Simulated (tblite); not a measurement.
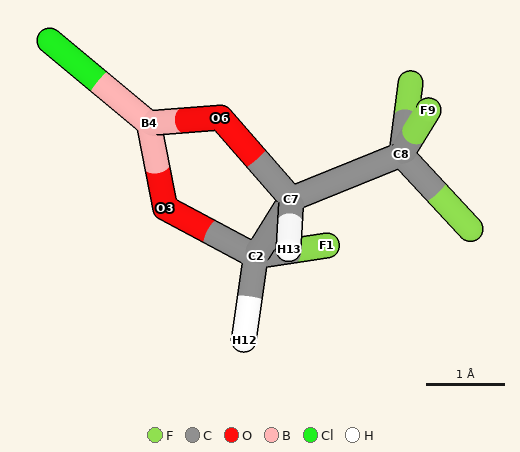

**Figure 1.** The input geometry (stick view, seen at a tilt; atoms are numbered from 1 in the order of the input). Bond lengths as drawn: B–Cl 1.68 Å, B–O 1.37 to 1.38 Å, C–C 1.54 to 1.56 Å, C–F 1.33 to 1.36 Å, C–H 1.10 Å and C–O 1.38 to 1.40 Å.

**Frequency calculation, with input and output: C₃H₂BClF₄O₂**

The run: frequency calculation of C₃H₂BClF₄O₂. Method and program: GFN2-xTB harmonic vibrations, gas phase (tblite 0.8.0).

### Input
```
{"job": {"kind": "ir", "xc": "GFN2-xTB", "basis": "xTB"}, "charge": 0, "multiplicity": 1}
F     -0.126327     0.626366    -1.859715
C      0.374386     1.005667    -0.652522
O      1.704168     0.649158    -0.579146
B      1.865376    -0.341076     0.363643
Cl     3.326962    -1.095967     0.700919
O      0.697274    -0.586203     1.039480
C     -0.318292     0.225005     0.509570
C     -1.483972    -0.661658     0.040003
F     -2.065656    -1.256659     1.084467
F     -2.429964     0.064822    -0.563371
F     -1.100604    -1.618179    -0.796249
H      0.254428     2.094818    -0.593590
H     -0.702167     0.894392     1.288783
```

The first line tells a small driver script what to run in tblite; the rest is the geometry in Å.

Machine: 1 CPU thread, shared host.

Command:
```bash
OMP_NUM_THREADS=1 python <driver script> task.json out
```

### What the program printed
```
mode    cm-1     km/mol
  1      49.0      0.68
  2      59.4      0.54
  3     105.9      2.81
  4     131.5      0.59
  5     211.3      0.68
  6     228.9      1.28
  7     280.0      1.26
  8     313.2      7.39
  9     402.2      6.46
 10     430.8      5.99
 11     458.7      5.77
 12     488.2     41.18
 13     537.3     14.52
 14     566.8     11.37
 15     626.7     65.94
 16     788.5     16.03
 17     805.9      9.34
 18     838.2     18.07
 19     933.7      2.90
 20    1039.1    145.75
 21    1064.4    193.94
 22    1069.6      3.52
 23    1086.3    228.88
 24    1100.1    326.80
 25    1104.6    218.32
 26    1137.6    504.27
 27    1184.5    207.60
 28    1217.1     46.48
 29    1235.2     42.11
 30    1265.1     61.39
 31    1287.8     20.90
 32    2927.6      2.69
 33    2932.6     18.15
```

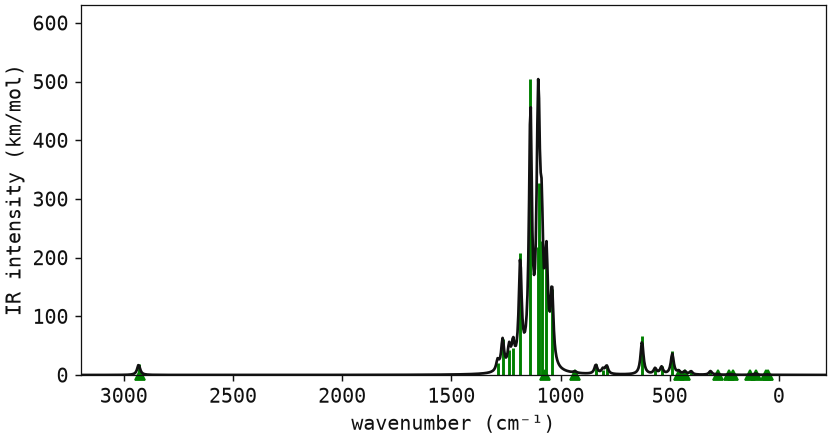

**Figure 2.** Harmonic infrared spectrum, unscaled: sticks (degenerate modes added up, dark ones marked on the axis) with a Lorentzian envelope of 16 cm⁻¹ full width, scaled to the tallest stick. 33 modes from 49 to 2933 cm⁻¹, none imaginary. The strongest line is at 1138 cm⁻¹ (504 km/mol).

### Summary

```tsv
quantity	value
outcome	converged
total energy	−1099.6907 eV
zero-point energy	39.8960 kcal/mol
peak memory	0.18 GiB
```

The GFN2-xTB harmonic vibrations run behind this (13 atoms in its input) took 0.41 s (wall time) on one thread of Intel Xeon 6975P-C. The machine was shared with other jobs.
